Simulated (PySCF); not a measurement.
# C5H8O (cyclopentanone): what the fields show

Input

```
{"job": {"xc": "WP04", "basis": "pcSseg-1", "solvent": "chloroform", "kind": "nmr", "pop": true}, "charge": 0, "multiplicity": 1}
O     -2.203302    -1.283218     0.163592
C     -1.166266    -0.681948     0.077583
C     -0.993315     0.734355    -0.456726
C      0.417461     1.138910    -0.041070
C      1.198415    -0.182733    -0.057204
C      0.205157    -1.202784     0.491320
H     -1.080901     0.669843    -1.556684
H     -1.806913     1.387183    -0.110604
H      0.401780     1.547853     0.983674
H      0.863002     1.907893    -0.688225
H      1.466110    -0.441448    -1.095800
H      2.136520    -0.132921     0.514070
H      0.346102    -2.241007     0.157836
H      0.215471    -1.220451     1.596071
```

Command:

```sh
OMP_NUM_THREADS=1 python ens_run.py task.json out
```

Geometry: PBE0-D3(BJ)/def2-SVP.

The calculation used PySCF, WP04/pcSseg-1, SCF density, in a chloroform solvent model, non-relativistic.

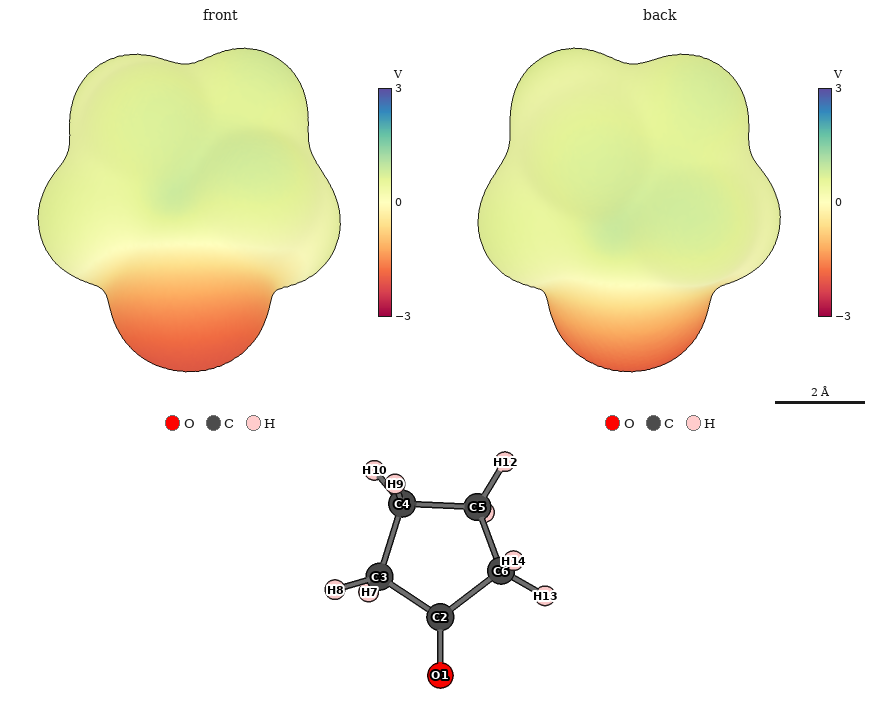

Figure 1. The molecular electrostatic potential painted on the density surface at 0.001 e/bohr³, seen from the front and from behind; the colour scale runs from red (negative) to blue (positive). The bare structure is drawn below in the same view.

### Which sites attract a positive test charge, and which a negative one?

A positive charge is drawn to the negative regions and a negative charge to the positive ones. The most negative region (about −2.0 V, or −46 kcal/mol for a unit charge) lies over O1, the most positive (about +0.8 V, or +18 kcal/mol for a unit charge) over the C and H atoms. O1 is the likeliest acceptor of a hydrogen bond.

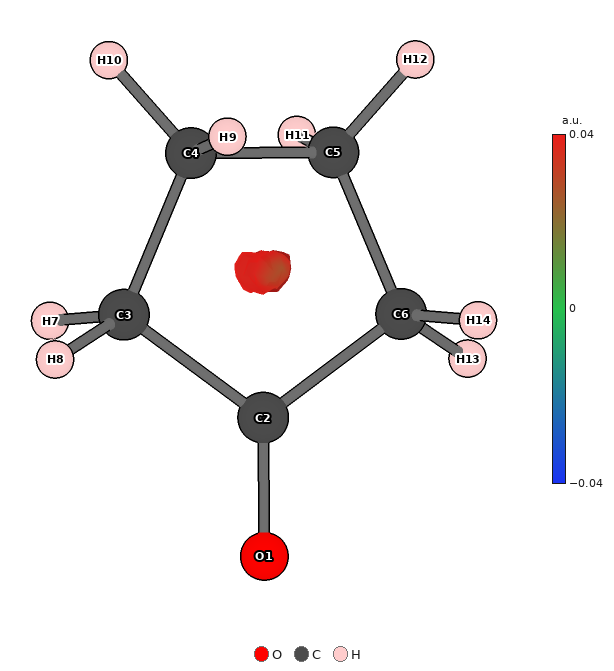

Figure 2. Non-covalent interaction (NCI) plot: the surface where the reduced density gradient is 0.5, for densities under 0.05 a.u., coloured by sign(λ₂)ρ; seen at a tilt.

### Which non-covalent interactions does the plot reveal?

Inside the ring or cage of C2, C3, C4, C5 and C6: steric crowding (red).

Time and hardware: the WP04/pcSseg-1 NMR shielding run behind this (14 atoms in its input) took 24 s (wall time) on one thread of Arm Neoverse V1, with a peak memory of 0.77 GiB. The host was shared with other jobs.
